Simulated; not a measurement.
# Screened interactions in CrF6 (R-3), part 2 of 3

How strongly is the local Coulomb interaction screened in CrF6 (R-3)?

Non-magnetic LDA, then constrained RPA, plane waves, PAW.

So far. Step 2 (LDA bands and orbital weights): The gap is indirect, with the least direct gap 0.06 eV higher. Step 3 (Constrained RPA: Cr t2g, bands c1 to c3, 4×4×4 mesh …): On the Cr t2g shell, screening brings the on-site interaction from 15.8 eV down to U = 4.41 eV.

**4. Constrained RPA: Cr d, bands c1 to c5, 4×4×4 mesh, medium accuracy**

Level of this step: constrained RPA on LDA, plane waves, PAW.

Contents of input.yaml:

```yaml
crystal:
  lattice:
    - [-0.54342176, 2.55823634, -4.46604437]
    - [-4.46604437, 0.54342176, -2.55823634]
    - [-2.55823634, 4.46604437, -0.54342176]
  atoms:
    - { symbol: Cr, position: [0.0, 0.0, 0.0] }
    - { symbol: F, position: [0.36859872, 0.0818433, 0.77900413] }
    - { symbol: F, position: [0.0818433, 0.77900413, 0.36859872] }
    - { symbol: F, position: [0.22099587, 0.63140128, 0.9181567] }
    - { symbol: F, position: [0.9181567, 0.22099587, 0.63140128] }
    - { symbol: F, position: [0.63140128, 0.9181567, 0.22099587] }
    - { symbol: F, position: [0.77900413, 0.36859872, 0.0818433] }
kpoints:
  mp_grid: { grid: [6, 6, 6] }
hamiltonian:
  xc: lda
scf:
  occupations: { method: gaussian, width: 0.08 }
  n_extra_bands: 19
  max_iter: 150
  lower_state_search: "off"
output:
  crpa:
    kmesh: [4, 4, 4]
    target_bands: [c1, c5]
    projections: [{ species: Cr, l: d, shell: 3 }]
  local_orbitals:
    kmesh: [8, 8, 8]
    orbitals: [{ species: Cr, l: d, shell: 3 }]
    window: { bands: [c1, c5] }
    seedname: lo
```

Run with:

```console
$ dft run input.yaml --threads 4 --pin off --max-ram 9216MiB --backend cpu --events-out ev --progress --plain --runs-dir out
```

Numbers of over 12 decimals in the logs are rounded to 6 here.

Log:

```text
[...]
Crystal: 7 atoms, lattice volume = 87.355 Å³
Basis set: ecut = 420 eV, 1707 PW (Γ)
Bands: 47, of which v1, the nominal top of the filled ones, is band 28 counted from 1 (27 counted from 0)
Symmetry: 6 space group operations
[...]
k-points: 40 of 216
[...]
SCF iter   1: F=—  HF=-8082.789416 eV  |F-HF|=—  |Δ(HF+E_count)|=         —  Δρ=1.90e-2  dr2=2.06e-1  ethr=1.77e-3  ⟨swp⟩=5.5  Hψ=7923  notcnv=0  defer=221
[...]
SCF iter   8: F=-8082.724883 eV  HF=-8082.724883 eV  |F-HF|=4.38e-8  |Δ(HF+E_count)|=   1.45e-7  Δρ=7.87e-6  dr2=6.30e-8  ethr=1.79e-10  ⟨swp⟩=8.2  Hψ=8459  notcnv=0
SCF 1 converged in 8 iterations: F = -8082.724883 eV  dr2 = 6.30e-8
[...]
cRPA screening: q 1/64
cRPA screening: q 2/64
cRPA screening: q 8/64 (q-point 3)
cRPA screening: q 11/64 (q-point 6)
cRPA screening: q 17/64 (q-point 7)
cRPA screening: q 23/64 (q-point 8)
cRPA screening: q 29/64 (q-point 10)
cRPA screening: q 35/64 (q-point 11)
cRPA screening: q 38/64 (q-point 22)
cRPA screening: q 40/64 (q-point 23)
cRPA screening: q 46/64 (q-point 24)
cRPA screening: q 52/64 (q-point 27)
cRPA screening: q 58/64 (q-point 28)
cRPA screening: q 64/64 (q-point 43)
SCF converged after 8 iterations
Free energy (F): -8082.724883 eV
[...]
Internal energy: -8082.724883 eV  (E = F + TS)
E sigma→0 (E₀):  -8082.724883 eV
Fermi energy:    0.141499 eV
[...]
--- Band table (eV; the first three rows and the last of 40) ---
  k-point 0: bands = [... 24 lower, -1.0642, -1.0243, -0.9840, -0.9840, 1.0599, 1.2740, 1.2740, 4.5817, ... 15 higher]
  k-point 1: bands = [... 24 lower, -1.1520, -1.0696, -0.9518, -0.8693, 1.1251, 1.2441, 1.3161, 4.5491, ... 15 higher]
  k-point 2: bands = [... 24 lower, -1.1287, -0.9922, -0.9532, -0.8735, 1.1449, 1.2312, 1.4140, 4.4778, ... 15 higher]
  k-point 39: bands = [... 24 lower, -1.1269, -1.1269, -0.9315, -0.9315, 1.2305, 1.3602, 1.3602, 4.5089, ... 15 higher]
[...]
bands read: the sum over 66 bands ends inside a degenerate multiplet in 1 slot, whose members it reads at an even weight; the widest, k=0: bands 66 to 67 (counted from 1) at 1/2 each
  χ-basis size per q: N_G = 310..323
[...]
Site 0, 3D, 5 of 5 d orbitals (Wannier functions 1, 2, 3, 4, 5; wannier90's mr 1, 2, 3, 4, 5):
      screened: U = 4.5174 eV, U' = 3.7365 eV, J = 0.3343 eV
      screened d-shell averages: U_bar = F0 = 3.8926 eV, J_bar = 0.4905 eV
      screened, to within: U = 7.6e-3 eV, U' = 7.6e-3 eV, J = 4.6e-4 eV
      screened d-shell averages, to within: U_bar = 6.2e-3 eV, J_bar = 8.0e-4 eV
      bare: V = 16.0636 eV, V' = 14.8482 eV, J = 0.4808 eV
      bare d-shell averages: V_bar = F0 = 15.0913 eV, J_bar = 0.7239 eV
[...]
```

Wall time 2 min (4 threads of AMD EPYC 9R45, shared host); peak memory 0.82 GiB; 7.7 min of CPU time.

Numbers from this step:

| Property | Result |
| --- | --- |
| U | 4.517 eV |
| U prime (inter-orbital) | 3.736 eV |
| J | 0.3343 eV |
| bare V | 16.06 eV |
| bare J | 0.4808 eV |
| stated bound on U | 0.007508 eV |
| U over bare V | 0.2812 |
| electrons in the window | 0 |
| head of the constrained inverse dielectric matrix | 0.3109 |
| least eigenvalue of the projection's overlap | 0.5098 |
| target functions | 5 |
| bands in the sums | 66 |
| r.m.s. miss of the model bands | 9.39e-5 eV |
| width of the target bands | 3.522 eV |
| weight of the projected orbitals in the window | 0.5516 |

On the Cr d shell, screening brings the on-site interaction from 16.1 eV down to U = 4.52 eV.

Kanamori averages over each shell's functions. Crpa shells, by row:

```csv
site,element,shell,orbitals,U (eV),U' (eV),J (eV),bare V (eV),bare V' (eV),bare J (eV),bound on U (eV)
1,Cr,3D,5,4.517,3.736,0.3343,16.06,14.85,0.4808,0.007508
```

Density-density elements U_iijj, eV. U matrix, by row:

```csv
orbital,Cr1 dz2,Cr1 dxz,Cr1 dyz,Cr1 dx2-y2,Cr1 dxy
Cr1 dz2,4.672,3.901,3.901,3.733,3.599
Cr1 dxz,3.901,4.414,3.61,3.7,3.61
Cr1 dyz,3.901,3.61,4.414,3.7,3.61
Cr1 dx2-y2,3.733,3.7,3.7,4.672,4.002
Cr1 dxy,3.599,3.61,3.61,4.002,4.414
```

Exchange elements U_ijji, eV. J matrix, by row:

```csv
orbital,Cr1 dz2,Cr1 dxz,Cr1 dyz,Cr1 dx2-y2,Cr1 dxy
Cr1 dz2,-,0.288,0.289,0.47,0.368
Cr1 dxz,0.288,-,0.327,0.342,0.327
Cr1 dyz,0.289,0.327,-,0.342,0.327
Cr1 dx2-y2,0.47,0.342,0.342,-,0.262
Cr1 dxy,0.368,0.327,0.327,0.262,-
```

Projected local orbitals of the target window. The electronic bands at the labelled points (eV, zero at the Fermi level; # counts the bands kept):

```csv
point,#1,#2,#3,#4
Γ,0.92,1.13,1.13,4.44
T,1.09,1.22,1.22,4.37
H2,1.11,1.16,1.29,4.28
jump to H0,1.11,1.16,1.29,4.28
L,0.96,1.11,1.33,4.30
Γ,0.92,1.13,1.13,4.44
S0,1.07,1.16,1.29,4.27
jump to S2,1.07,1.16,1.29,4.27
F,0.98,1.17,1.36,4.24
Γ,0.92,1.13,1.13,4.44
```

The same for Kohn-Sham, solved directly:

```csv
point,#1,#2,#3,#4
Γ,0.92,1.13,1.13,4.44
T,1.09,1.22,1.22,4.37
H2,1.11,1.16,1.29,4.28
H0,1.11,1.16,1.29,4.28
L,0.96,1.11,1.33,4.30
Γ,0.92,1.13,1.13,4.44
S0,1.07,1.16,1.29,4.27
S2,1.07,1.16,1.29,4.27
F,0.98,1.17,1.36,4.24
Γ,0.92,1.13,1.13,4.44
```

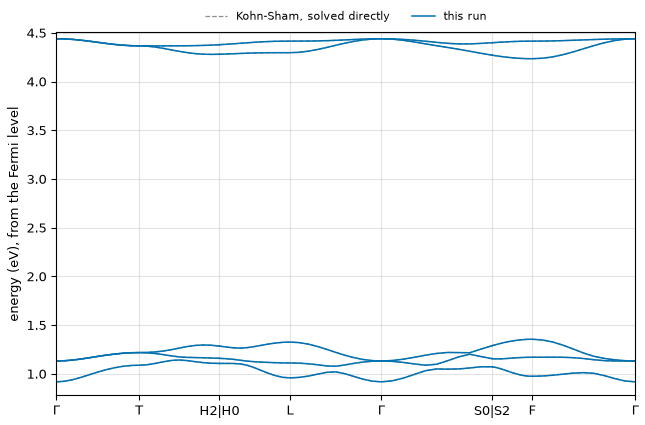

Electronic bands along the path; dashed: Kohn-Sham, solved directly.

Onsite levels, by row:

```csv
orbital,level less Fermi level (eV)
Cr1 dz2,4.351
Cr1 dxz,1.158
Cr1 dyz,1.158
Cr1 dx2-y2,4.351
Cr1 dxy,1.158
```

Largest distinct elements between sites. Hoppings, by row:

```csv
from,to,cell,distance (Å),t (eV)
Cr1 dyz,Cr1 dz2,-1 0 0,5.175,-0.0562
Cr1 dxy,Cr1 dx2-y2,0 0 1,5.175,0.0489
Cr1 dxz,Cr1 dx2-y2,0 1 0,5.175,0.0484
Cr1 dz2,Cr1 dxy,1 0 -1,4.805,-0.039
Cr1 dyz,Cr1 dxz,-1 0 1,4.805,0.0381
Cr1 dyz,Cr1 dyz,-1 0 0,5.175,-0.037
Cr1 dyz,Cr1 dx2-y2,-1 1 0,4.805,-0.0338
Cr1 dxz,Cr1 dz2,0 -1 0,5.175,-0.0286
Cr1 dxy,Cr1 dz2,0 0 1,5.175,0.0276
Cr1 dx2-y2,Cr1 dx2-y2,0 0 1,5.175,0.0258
Cr1 dxy,Cr1 dx2-y2,-1 1 0,4.805,0.0257
Cr1 dx2-y2,Cr1 dxy,0 1 -1,4.805,-0.023
```

**5. Constrained RPA: Cr t2g + anion p, bands v18 to c3, 4×4×4 mesh, medium accuracy**

Edit input.yaml of step 4 so:

```diff
@@ -25,8 +25,12 @@
     kmesh: [4, 4, 4]
-    target_bands: [c1, c5]
-    projections: [{ species: Cr, l: d, shell: 3 }]
+    target_bands: [v18, c3]
+    projections:
+      - { species: Cr, l: d, shell: 3, orbitals: [dxz, dyz, dxy] }
+      - { species: F, l: p, shell: 2 }
   local_orbitals:
     kmesh: [8, 8, 8]
-    orbitals: [{ species: Cr, l: d, shell: 3 }]
-    window: { bands: [c1, c5] }
+    orbitals:
+      - { species: Cr, l: d, shell: 3, orbitals: [dxz, dyz, dxy] }
+      - { species: F, l: p, shell: 2 }
+    window: { bands: [v18, c3] }
     seedname: lo
```

Log:

```text
[...]
Crystal: 7 atoms, lattice volume = 87.355 Å³
Basis set: ecut = 420 eV, 1707 PW (Γ)
Bands: 47, of which v1, the nominal top of the filled ones, is band 28 counted from 1 (27 counted from 0)
Symmetry: 6 space group operations
[...]
k-points: 40 of 216
[...]
SCF iter   1: F=—  HF=-8082.789416 eV  |F-HF|=—  |Δ(HF+E_count)|=         —  Δρ=1.90e-2  dr2=2.06e-1  ethr=1.77e-3  ⟨swp⟩=5.5  Hψ=7923  notcnv=0  defer=221
[...]
SCF iter   8: F=-8082.724883 eV  HF=-8082.724883 eV  |F-HF|=4.38e-8  |Δ(HF+E_count)|=   1.45e-7  Δρ=7.87e-6  dr2=6.30e-8  ethr=1.79e-10  ⟨swp⟩=8.2  Hψ=8459  notcnv=0
SCF 1 converged in 8 iterations: F = -8082.724883 eV  dr2 = 6.30e-8
[...]
cRPA screening: q 1/64
cRPA screening: q 2/64
cRPA screening: q 8/64 (q-point 3)
cRPA screening: q 11/64 (q-point 6)
cRPA screening: q 17/64 (q-point 7)
cRPA screening: q 23/64 (q-point 8)
cRPA screening: q 29/64 (q-point 10)
cRPA screening: q 35/64 (q-point 11)
cRPA screening: q 38/64 (q-point 22)
cRPA screening: q 40/64 (q-point 23)
cRPA screening: q 46/64 (q-point 24)
cRPA screening: q 52/64 (q-point 27)
cRPA screening: q 58/64 (q-point 28)
cRPA screening: q 64/64 (q-point 43)
SCF converged after 8 iterations
Free energy (F): -8082.724883 eV
[...]
Internal energy: -8082.724883 eV  (E = F + TS)
E sigma→0 (E₀):  -8082.724883 eV
Fermi energy:    0.141499 eV
[...]
--- Band table (eV; the first three rows and the last of 40) ---
  k-point 0: bands = [... 24 lower, -1.0642, -1.0243, -0.9840, -0.9840, 1.0599, 1.2740, 1.2740, 4.5817, ... 15 higher]
  k-point 1: bands = [... 24 lower, -1.1520, -1.0696, -0.9518, -0.8693, 1.1251, 1.2441, 1.3161, 4.5491, ... 15 higher]
  k-point 2: bands = [... 24 lower, -1.1287, -0.9922, -0.9532, -0.8735, 1.1449, 1.2312, 1.4140, 4.4778, ... 15 higher]
  k-point 39: bands = [... 24 lower, -1.1269, -1.1269, -0.9315, -0.9315, 1.2305, 1.3602, 1.3602, 4.5089, ... 15 higher]
[...]
χ-basis size per q: N_G = 310..323
[...]
Each shell's averages of U are screened by what lies outside the whole window alone: parameters of one model of all the shells.
    Site 0, 3D, 3 of 5 d orbitals (Wannier functions 1, 2, 3; wannier90's mr 2, 3, 5):
      screened: U = 9.2312 eV, U' = 7.7903 eV, J = 0.7198 eV
      screened, to within: U = 1.8e-2 eV, U' = 1.8e-2 eV, J = 9.5e-4 eV
      bare: V = 22.7781 eV, V' = 21.0091 eV, J = 0.8812 eV
    Site 1, 2P, 3 of 3 p orbitals (Wannier functions 4, 5, 6; wannier90's mr 1, 2, 3):
      screened: U = 10.5478 eV, U' = 8.6480 eV, J = 0.8908 eV
      screened, to within: U = 2.9e-2 eV, U' = 2.9e-2 eV, J = 1.3e-3 eV
      bare: V = 23.1311 eV, V' = 20.7416 eV, J = 1.1230 eV
    Site 2, 2P, 3 of 3 p orbitals (Wannier functions 7, 8, 9; wannier90's mr 1, 2, 3):
      screened: U = 10.5478 eV, U' = 8.6480 eV, J = 0.8908 eV
      screened, to within: U = 2.9e-2 eV, U' = 2.9e-2 eV, J = 1.3e-3 eV
      bare: V = 23.1311 eV, V' = 20.7416 eV, J = 1.1230 eV
    Site 3, 2P, 3 of 3 p orbitals (Wannier functions 10, 11, 12; wannier90's mr 1, 2, 3):
      screened: U = 10.5478 eV, U' = 8.6480 eV, J = 0.8908 eV
      screened, to within: U = 2.9e-2 eV, U' = 2.9e-2 eV, J = 1.3e-3 eV
      bare: V = 23.1311 eV, V' = 20.7416 eV, J = 1.1230 eV
    Site 4, 2P, 3 of 3 p orbitals (Wannier functions 13, 14, 15; wannier90's mr 1, 2, 3):
      screened: U = 10.5478 eV, U' = 8.6480 eV, J = 0.8908 eV
      screened, to within: U = 2.9e-2 eV, U' = 2.9e-2 eV, J = 1.3e-3 eV
      bare: V = 23.1311 eV, V' = 20.7416 eV, J = 1.1230 eV
    Site 5, 2P, 3 of 3 p orbitals (Wannier functions 16, 17, 18; wannier90's mr 1, 2, 3):
      screened: U = 10.5478 eV, U' = 8.6480 eV, J = 0.8908 eV
      screened, to within: U = 2.9e-2 eV, U' = 2.9e-2 eV, J = 1.3e-3 eV
      bare: V = 23.1311 eV, V' = 20.7416 eV, J = 1.1230 eV
    Site 6, 2P, 3 of 3 p orbitals (Wannier functions 19, 20, 21; wannier90's mr 1, 2, 3):
      screened: U = 10.5478 eV, U' = 8.6480 eV, J = 0.8908 eV
      screened, to within: U = 2.9e-2 eV, U' = 2.9e-2 eV, J = 1.3e-3 eV
      bare: V = 23.1311 eV, V' = 20.7416 eV, J = 1.1230 eV
[...]
```

It took 5.6 min on 4 threads; peak memory 1.1 GiB.

Numbers from this step:

* U: 9.231 eV
* U prime (inter-orbital): 7.790 eV
* J: 0.7198 eV
* bare V: 22.78 eV
* bare J: 0.8812 eV
* stated bound on U: 0.01725 eV
* U over bare V: 0.4053
* electrons in the window: 36
* head of the constrained inverse dielectric matrix: 0.4857
* least eigenvalue of the projection's overlap: 0.5948
* target functions: 21
* bands in the sums: 62
* r.m.s. miss of the model bands: 9.00e-5 eV
* width of the target bands: 6.714 eV
* weight of the projected orbitals in the window: 0.9779

On the Cr t2g shell, screening brings the on-site interaction from 22.8 eV down to U = 9.23 eV.

Kanamori averages over each shell's functions. Crpa shells, by row:

```csv
site,element,shell,orbitals,U (eV),U' (eV),J (eV),bare V (eV),bare V' (eV),bare J (eV),bound on U (eV)
1,Cr,3D,3,9.231,7.79,0.7198,22.78,21.01,0.8812,0.01725
2,F,2P,3,10.55,8.648,0.8908,23.13,20.74,1.123,0.02872
3,F,2P,3,10.55,8.648,0.8908,23.13,20.74,1.123,0.02872
4,F,2P,3,10.55,8.648,0.8908,23.13,20.74,1.123,0.02872
5,F,2P,3,10.55,8.648,0.8908,23.13,20.74,1.123,0.02872
6,F,2P,3,10.55,8.648,0.8908,23.13,20.74,1.123,0.02872
7,F,2P,3,10.55,8.648,0.8908,23.13,20.74,1.123,0.02872
```

Projected local orbitals of the target window. The electronic bands at the labelled points (eV, zero at the Fermi level; v1 is the highest filled band, c1 the lowest empty one):

```csv
point,v4,v3,v2,v1,c1,c2,c3
Γ,-1.21,-1.17,-1.13,-1.13,0.92,1.13,1.13
T,-1.27,-1.27,-1.07,-1.07,1.09,1.22,1.22
H2,-1.63,-1.08,-1.05,-0.95,1.11,1.16,1.29
jump to H0,-1.63,-1.08,-1.05,-0.95,1.11,1.16,1.29
L,-1.28,-1.17,-1.07,-1.00,0.96,1.11,1.33
Γ,-1.21,-1.17,-1.13,-1.13,0.92,1.13,1.13
S0,-1.41,-1.13,-1.04,-0.92,1.07,1.16,1.29
jump to S2,-1.41,-1.13,-1.04,-0.92,1.07,1.16,1.29
F,-1.35,-1.21,-1.07,-0.92,0.98,1.17,1.36
Γ,-1.21,-1.17,-1.13,-1.13,0.92,1.13,1.13
```

The same for Kohn-Sham, solved directly:

```csv
point,v4,v3,v2,v1,c1,c2,c3
Γ,-1.21,-1.17,-1.13,-1.13,0.92,1.13,1.13
T,-1.27,-1.27,-1.07,-1.07,1.09,1.22,1.22
H2,-1.63,-1.08,-1.05,-0.95,1.11,1.16,1.29
H0,-1.63,-1.08,-1.05,-0.95,1.11,1.16,1.29
L,-1.28,-1.17,-1.07,-1.00,0.96,1.11,1.33
Γ,-1.21,-1.17,-1.13,-1.13,0.92,1.13,1.13
S0,-1.41,-1.13,-1.04,-0.92,1.07,1.16,1.29
S2,-1.41,-1.13,-1.04,-0.92,1.07,1.16,1.29
F,-1.35,-1.21,-1.07,-0.92,0.98,1.17,1.36
Γ,-1.21,-1.17,-1.13,-1.13,0.92,1.13,1.13
```

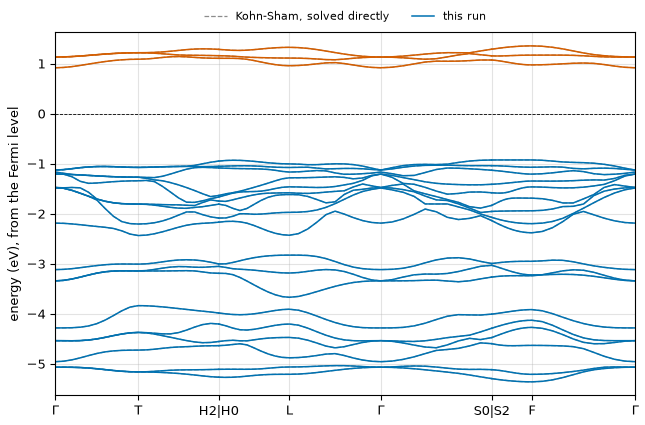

Electronic bands along the path; lines of filled and empty bands in two colours; dashed: Kohn-Sham, solved directly.

(Continued in part 3 of 3.)

[Paths, hosts, dates, memory and timing lines, banners, echoed tables and standing remarks are left out of the program output.]

[Logs are printed without paths, hosts, clocks, repeated set-up lines and the standing remarks that a program may print on its own settings, such as how far it seeks lower states.]

[Runs of the session that timed out or met a known fault of the program may be left out.]

[Hosts, paths, dates, database ids (printed as entryN), source tags and the programs' standing remarks are cut or masked in the printed files.]
